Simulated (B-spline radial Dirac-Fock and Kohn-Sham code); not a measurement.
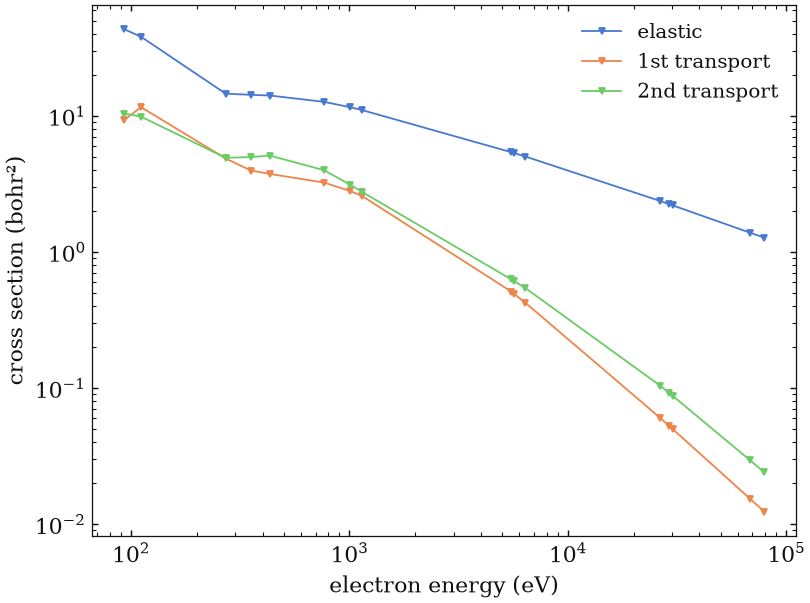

Integrated elastic and transport cross sections for electrons against energy. Species: atomic Hs. The calculation used Dirac partial waves in the static Dirac–Fock field with Furness–McCarthy exchange, no polarisation or absorption (a B-spline radial atomic code).

### What are the elastic and first transport cross sections at 111 eV?

38.2 and 11.6 bohr².
